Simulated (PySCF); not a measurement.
```xyz
26

W    -0.0521   -0.0489   -1.6514
C     0.0161    0.0224    0.6147
N    -0.7696    0.7465    1.4602
C    -1.8316    1.6420    1.0581
C    -0.4405    0.5236    2.7796
C     0.5830   -0.3646    2.7770
N     0.8467   -0.6554    1.4561
C     1.8852   -1.5759    1.0488
H    -2.6221    1.0973    0.5266
H    -2.2613    2.1019    1.9564
H    -1.4460    2.4347    0.4056
H    -0.9568    1.0109    3.6016
H     1.1420   -0.8075    3.5962
H     2.6232   -1.0735    0.4114
H     2.3912   -1.9526    1.9461
H     1.4609   -2.4255    0.4995
C    -0.1128   -0.1190   -3.6752
O    -0.1461   -0.1591   -4.8248
C     1.9935    0.1055   -1.7847
O     3.1329    0.1915   -1.9049
C    -2.1025   -0.1986   -1.6516
O    -3.2477   -0.2797   -1.6991
C    -0.1770    1.9991   -1.7759
O    -0.2496    3.1405   -1.8852
C     0.0672   -2.1015   -1.6405
O     0.1323   -3.2482   -1.6747
```

Geometry: PBE0-D3(BJ)/def2-SVP; core potentials replace the inner electrons of W.

Computed with CAM-B3LYP/def2-SVPD, SCF density, gas phase, scalar-relativistic core potentials on the heavy atoms (PySCF 2.14.0).

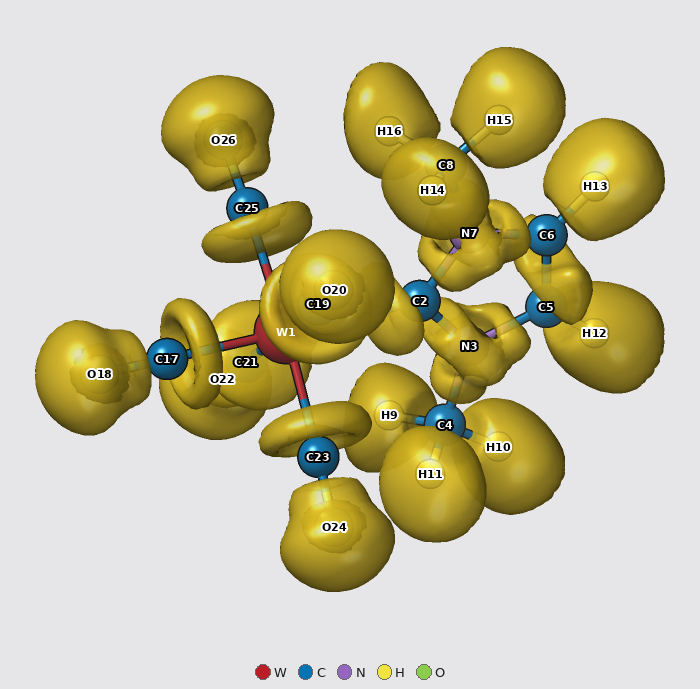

C10H8N2O5W (W(IMe)(CO)5). Isosurface of the electron localisation function at 0.75 (yellow), seen at a tilt. Core shells and regions of very low density are left out.

Describe the localisation domains.

The ELF exceeds this value in one region between bonded C–C atoms (shared pairs), eight regions around hydrogen nuclei, six lobes of the valence shell of C pointing towards W (polar bonds), two regions on N in which the atom's valence shell and bonds are merged and five regions on O in which the atom's valence shell and bonds are merged. Along the contacts the grid gives the following. C–O (1.15 Å): the ELF peaks at about 0.90 between the atoms: a short, multiple covalent bond. C–C (1.36 Å): the ELF peaks at about 0.95 between the atoms: localised, covalent bonding.

The TDDFT CAM-B3LYP/def2-SVPD run behind this (26 atoms in its input) took 3.8 min of wall time on 2 threads of Intel Xeon 6975P-C, with a peak memory of 4.6 GiB. The host was shared with other jobs.
